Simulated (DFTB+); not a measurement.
Single-point calculation, with input and output: C₄H₇B

C₄H₇B, SMILES C=C1CB1C, computed with GFN1-xTB, R-SCC, dispersion built in (DFTB+ 25.1).

The geometry comes from this level: GFN2-xTB.

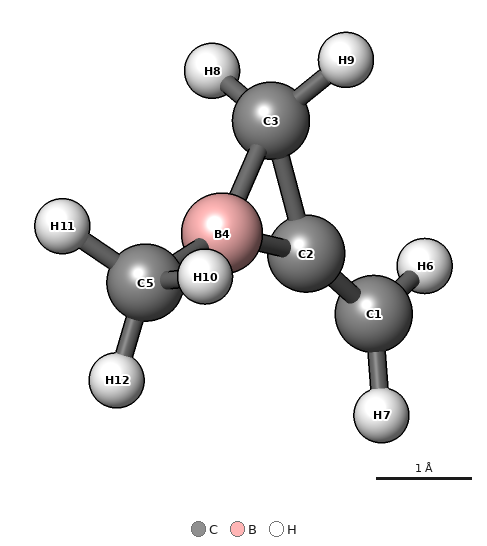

**Figure 1.** The structure (ball-and-stick view, seen at a tilt; atoms are numbered from 1 in the order of the input).

### Input file (dftb_in.hsd)
```
Geometry = GenFormat {
  12 C
  C B H
     1  1     -1.600760      1.253590      0.880730
     2  1     -0.656190      0.400230      0.529950
     3  1      0.096600     -0.759780      1.120330
     4  2      0.375030     -0.273700     -0.326370
     5  1      1.201380     -0.404410     -1.642340
     6  3     -2.069330      1.237140      1.856200
     7  3     -1.953710      2.016180      0.201400
     8  3     -0.475360     -1.657050      1.332410
     9  3      0.767300     -0.541380      1.944760
    10  3      2.141770      0.131350     -1.509150
    11  3      1.463810     -1.433690     -1.878670
    12  3      0.709450      0.031540     -2.509250
}
Hamiltonian = xTB {
  Method = "GFN1-xTB"
  MaxSCCIterations = 100
  Mixer = Broyden {
    MixingParameter = 0.7
  }
}
Options = {
  WriteResultsTag = Yes
}
ParserOptions = {
  ParserVersion = 14
}
```

Run on 1 thread of Intel Xeon (Emerald Rapids), 192 GiB of memory available, shared host.

Launched with:
```bash
dftb+ > dftb.out
```

### Output
```
|  DFTB+ development version (commit: a23bfb2)

Reading input file 'dftb_in.hsd'
Parser version: 14

--------------------------------------------------------------------------------

Processed input in HSD format written to 'dftb_pin.hsd'

Starting initialization...
--------------------------------------------------------------------------------
OpenMP threads:              1
Chosen random seed:          50889431
Current stacksize:           unlimited
Mode:                        Static calculation
Self consistent charges:     Yes
SCC-tolerance:                 0.100000E-04
Max. scc iterations:                    100
Shell resolved Hubbard:      Yes
Spin polarisation:           No
Nr. of up electrons:            13.000000
Nr. of down electrons:          13.000000
Periodic boundaries:         No
Electronic solver:           Relatively robust
Mixer:                       Broyden mixer
Mixing parameter:                  0.700000
Nr. of chrg. vec. in memory:            100
Max. SCC-cycles:                        100
tblite library version:      0.3.0
-> parametrization:          GFN1-xTB
-> repulsion:                Yes
-> dispersion:               Yes
-> halogen bonding:          Yes
-> electrostatics:           Yes
   -> isotropic:             Yes
   -> anisotropic:           No
   -> third-order:           Yes
Electronic temperature:              0.950045E-03 H      0.258520E-01 eV
Initial charges:             Set automatically (system chrg:   0.000E+00)
Included shells:             C:  s, p
                             B:  s, p
                             H:  s, s2
Extra options:
                             Mulliken analysis

--------------------------------------------------------------------------------

***  Geometry step: 0

 iSCC Total electronic   Diff electronic      SCC error
    1   -0.13801977E+02    0.00000000E+00    0.12410298E+01
    2   -0.13804970E+02   -0.13801977E+02    0.39384230E+00
    3   -0.13802755E+02   -0.29935316E-02    0.15595082E+00
    4   -0.13807189E+02    0.22156546E-02    0.30768654E-01
    5   -0.13807302E+02   -0.44342949E-02    0.55289184E-02
    6   -0.13807307E+02   -0.11275544E-03    0.11234439E-02
    7   -0.13807307E+02   -0.50229232E-05    0.18829423E-03
    8   -0.13807307E+02   -0.16106702E-06    0.29481406E-04
    9   -0.13807307E+02   -0.51249405E-08    0.22403554E-05

Total Energy:                      -13.5667026299 H         -369.1688 eV
Extrapolated to 0K:                -13.5667026299 H         -369.1688 eV
Total Mermin free energy:          -13.5667026299 H         -369.1688 eV
Force related energy:              -13.5667026299 H         -369.1688 eV

--------------------------------------------------------------------------------
--------------------------------------------------------------------------------
--------------------------------------------------------------------------------
Missing                                +       0.01 (100.0%)       0.01 (100.0%)
Total                                  =       0.01 (100.0%)       0.01 (100.0%)
--------------------------------------------------------------------------------
```

### File detailed.out
```
Fermi distribution function

Calculation with static geometry

********************************************************************************
 iSCC Total electronic   Diff electronic      SCC error
    9   -0.13807307E+02   -0.51249405E-08    0.22403554E-05
********************************************************************************

 Total charge:    -0.00000000

 Atomic gross charges (e)
 Atom           Charge
    1      -0.05027431
    2      -0.08173295
    3      -0.17238073
    4       0.19507826
    5      -0.16563581
    6       0.02774691
    7       0.02478686
    8       0.04320623
    9       0.04291344
   10       0.05470828
   11       0.04229480
   12       0.03928902

Nr. of electrons (up):     26.00000000
Atom populations (up)
 Atom       Population
    1       4.05027431
    2       4.08173295
    3       4.17238073
    4       2.80492174
    5       4.16563581
    6       0.97225309
    7       0.97521314
    8       0.95679377
    9       0.95708656
   10       0.94529172
   11       0.95770520
   12       0.96071098

l-shell populations (up)
 Atom Sh.   l       Population
    1   1   0       1.04761542
    1   2   1       3.00265889
    2   1   0       1.07446104
    2   2   1       3.00727191
    3   1   0       1.01201598
    3   2   1       3.16036475
    4   1   0       1.02050887
    4   2   1       1.78441286
    5   1   0       1.02296517
    5   2   1       3.14267064
    6   1   0       0.96025796
    6   2   0       0.01199513
    7   1   0       0.96141459
    7   2   0       0.01379855
    8   1   0       0.94666881
    8   2   0       0.01012496
    9   1   0       0.94697590
    9   2   0       0.01011066
   10   1   0       0.93440557
   10   2   0       0.01088615
   11   1   0       0.94487897
   11   2   0       0.01282622
   12   1   0       0.94714080
   12   2   0       0.01357018

Orbital populations (up)
 Atom Sh.   l   m       Population  Label
    1   1   0   0       1.04761542  s
    1   2   1  -1       0.99809005  p_y
    1   2   1   0       1.01063368  p_z
    1   2   1   1       0.99393515  p_x
    2   1   0   0       1.07446104  s
    2   2   1  -1       0.93045215  p_y
    2   2   1   0       1.15133206  p_z
    2   2   1   1       0.92548769  p_x
    3   1   0   0       1.01201598  s
    3   2   1  -1       1.00814273  p_y
    3   2   1   0       1.04072505  p_z
    3   2   1   1       1.11149698  p_x
    4   1   0   0       1.02050887  s
    4   2   1  -1       0.62293347  p_y
    4   2   1   0       0.65469786  p_z
    4   2   1   1       0.50678154  p_x
    5   1   0   0       1.02296517  s
    5   2   1  -1       1.03803511  p_y
    5   2   1   0       1.05498914  p_z
    5   2   1   1       1.04964639  p_x
    6   1   0   0       0.96025796  s
    6   2   0   0       0.01199513  s2
    7   1   0   0       0.96141459  s
    7   2   0   0       0.01379855  s2
    8   1   0   0       0.94666881  s
    8   2   0   0       0.01012496  s2
    9   1   0   0       0.94697590  s
    9   2   0   0       0.01011066  s2
   10   1   0   0       0.93440557  s
   10   2   0   0       0.01088615  s2
   11   1   0   0       0.94487897  s
   11   2   0   0       0.01282622  s2
   12   1   0   0       0.94714080  s
   12   2   0   0       0.01357018  s2

Fermi level:                        -0.3498494670 H           -9.5199 eV
Band energy:                       -13.7296047101 H         -373.6016 eV
TS:                                  0.0000000000 H            0.0000 eV
Band free energy (E-TS):           -13.7296047101 H         -373.6016 eV
Extrapolated E(0K):                -13.7296047101 H         -373.6016 eV
Input / Output electrons (q):     26.0000000000     26.0000000000

Energy H0:                         -13.8094285573 H         -375.7737 eV
Energy SCC:                          0.0021217881 H            0.0577 eV
Total Electronic energy:           -13.8073067692 H         -375.7159 eV
Repulsive energy:                    0.2440688696 H            6.6415 eV
Halogen correction energy:           0.0000000000 H            0.0000 eV
Total energy:                      -13.5667026299 H         -369.1688 eV
Extrapolated to 0:                 -13.5667026299 H         -369.1688 eV
Total Mermin free energy:          -13.5667026299 H         -369.1688 eV
Force related energy:              -13.5667026299 H         -369.1688 eV

Non-constrained calculation

SCC converged

Dipole moment:    0.17315161   -0.01505427   -0.15538205 au
Dipole moment:    0.44010753   -0.03826414   -0.39494180 Debye
```

### File band.out
```
 KPT            1  SPIN            1  KWEIGHT    1.0000000000000000
     1    -17.3532  2.00000
     2    -17.1567  2.00000
     3    -16.8975  2.00000
     4    -15.6449  2.00000
     5    -14.8766  2.00000
     6    -14.4107  2.00000
     7    -14.3424  2.00000
     8    -14.2039  2.00000
     9    -13.9917  2.00000
    10    -13.6176  2.00000
    11    -11.7157  2.00000
    12    -11.5307  2.00000
    13    -11.0591  2.00000
    14     -7.9806  0.00000
    15     -4.4614  0.00000
    16     -3.7698  0.00000
    17     -2.9087  0.00000
    18     -2.7918  0.00000
    19     -1.8119  0.00000
    20     -1.6670  0.00000
    21     -1.5355  0.00000
    22     -1.3185  0.00000
    23     -0.6668  0.00000
    24      1.8911  0.00000
    25      4.5884  0.00000
    26      7.0674  0.00000
    27      8.3080  0.00000
    28      9.1512  0.00000
    29      9.2995  0.00000
    30     10.4189  0.00000
    31     10.9258  0.00000
    32     12.4487  0.00000
    33     15.7776  0.00000
    34     22.6685  0.00000
```

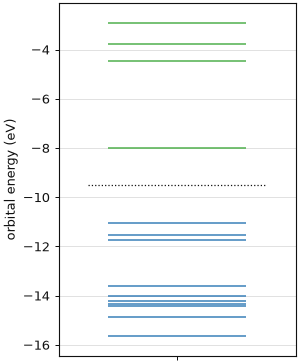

**Figure 2.** Orbital energies near the frontier; the dotted line parts filled from empty levels, and levels within 0.02 eV of each other stand side by side. Highest filled −11.06 eV, lowest empty −7.98 eV, 3.08 eV apart.

### Key numbers

- outcome: converged
- Mermin free energy: −13.566703 hartree
- basis functions: 34
- HOMO: −11.06 eV
- LUMO: −7.98 eV
- dipole moment: 0.59 D
- peak memory: 0.071 GiB

### Remarks

Settings chosen away from the usual ones: mixer_damping.

The DFTB+ run behind this (12 atoms in its input) took 0.06 s (wall time) on one thread of Intel Xeon Platinum 8559C (Emerald Rapids). The machine was shared with other jobs.
